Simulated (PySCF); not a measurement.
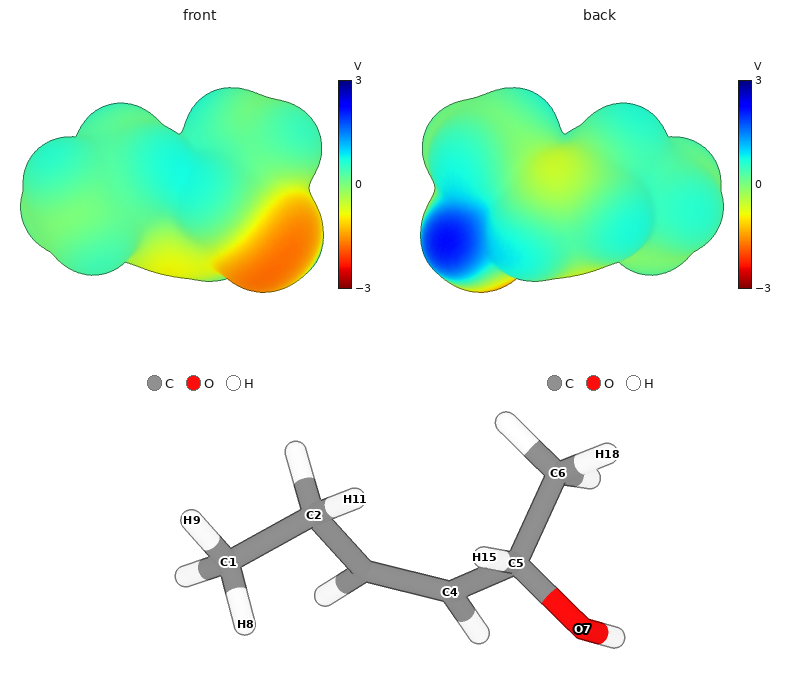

C₆H₁₂O (SMILES CC/C=C\[C@H](C)O). The molecular electrostatic potential painted on the density surface at 0.002 e/bohr³, seen from the front and from behind; the colour scale runs from red (negative) to blue (positive). The bare structure is drawn below in the same view.

Geometry: GFN2-xTB.

The calculation used PBE0/pcSseg-1, SCF density, gas phase, non-relativistic in PySCF 2.14.0.

```xyz
19

C     2.8673   -0.1147   -0.1234
C     1.4328    0.1157    0.3493
C     0.5409   -1.0071   -0.0764
C    -0.6193   -0.9101   -0.7060
C    -1.3175    0.3580   -1.1223
C    -2.1933    0.8732    0.0287
O    -2.0788    0.1675   -2.2965
H     2.9008   -0.1719   -1.2089
H     3.5103    0.7006    0.2001
H     3.2594   -1.0451    0.2818
H     1.0668    1.0671   -0.0362
H     1.4249    0.1733    1.4425
H     0.9171   -1.9918    0.1734
H    -1.1647   -1.8142   -0.9500
H    -0.5902    1.1279   -1.3976
H    -1.5756    1.1065    0.8912
H    -2.9205    0.1148    0.3158
H    -2.7261    1.7684   -0.2834
H    -2.7440   -0.5089   -2.1228
```

Which sites attract a positive test charge, and which a negative one?

Answer. A positive charge is drawn to the negative regions and a negative charge to the positive ones. The most negative region (about −1.7 V, or −39 kcal/mol for a unit charge) lies over O7, the most positive (about +2.1 V, or +48 kcal/mol for a unit charge) over H19. O7 is a likely acceptor of a hydrogen bond.

How polar is the molecule by this calculation?

Answer. Its dipole moment is 1.67 D.

Time and hardware: the PBE0/pcSseg-1 NMR shielding run behind this (19 atoms in its input) needed 31 s (wall time) on one thread of Arm Neoverse V1, with a peak memory of 0.84 GiB. The host was shared with other jobs.
